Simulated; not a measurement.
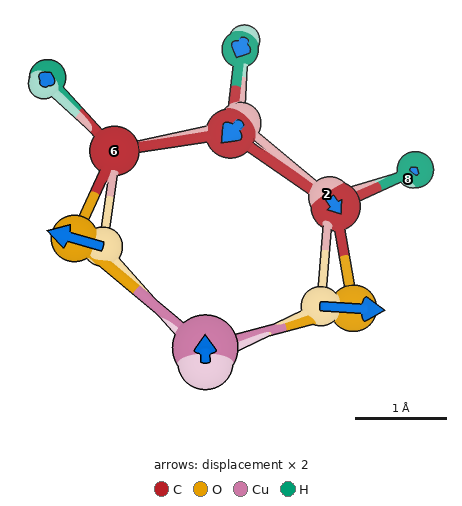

This is a relaxation of C3H3CuO2 (coarse preliminary run). The starting structure is drawn faded, the final one solid; blue arrows show the displacements, 2 times their true length. The two geometries are superimposed by the best rigid fit.

A ball-and-stick model, seen at a tilt.

The start comes from a force field.

Theory: RKS PBE-D4/def2-SVP.

The input:
```yaml
crystal:
  periodic: [false, false, false]
  atoms:
    - {symbol: C, position_ang: [0.701400, 0.179900, 0.489000]}
    - {symbol: C, position_ang: [0.639500, -1.050200, 0.078200]}
    - {symbol: O, position_ang: [-0.420300, -1.540800, -0.726200]}
    - {symbol: Cu, position_ang: [-1.686000, -0.743900, -1.323900]}
    - {symbol: O, position_ang: [-1.379700, 0.814000, -0.617800]}
    - {symbol: C, position_ang: [-0.406700, 1.192700, 0.112600]}
    - {symbol: H, position_ang: [1.498300, 0.578100, 1.096700]}
    - {symbol: H, position_ang: [1.486200, -1.691500, 0.367200]}
    - {symbol: H, position_ang: [-0.344200, 2.215500, 0.507100]}
basis:
  gaussian: {orbitals: def2-SVP}
hamiltonian: {xc: pbe, dispersion: d4}
relax: {f_tol: 0.03, max_steps: 200}
```

Launched with:
```bash
dft run in.yaml --threads 4 --pin off --events-out ev --progress --plain --max-ram 11315MiB
```

Q: Which element moves most?

A: Oxygen: up to 0.39 Å, against 0.19 Å for carbon.

Q: What happened in the run?

A: The atom that moves furthest after the best rigid fit is O3 (0.39 Å). Largest moves by element: O 0.39 Å, C 0.19 Å, Cu 0.17 Å, H 0.14 Å. Among the contacts that change: C1–Cu4 3.137 → 2.807 Å, O3–Cu4 1.611 → 1.897 Å, Cu4–O5 1.738 → 1.897 Å, C2–O3 1.418 → 1.286 Å. Among the angles between lasting bonds that change: C2–O3–Cu4 128.8° → 105.7°, O3–Cu4–O5 98.9° → 118.2°, C1–C6–O5 119.4° → 129.8°. The energy falls by 2.606 eV in 7 geometry steps. Largest force component: 9.3 eV/Å at the start, 0.019 eV/Å at the end.

Timing: the run behind this (9 atoms in its input) took 17 s on 4 threads of Arm Neoverse V1. The host was shared, and the program was a development build.
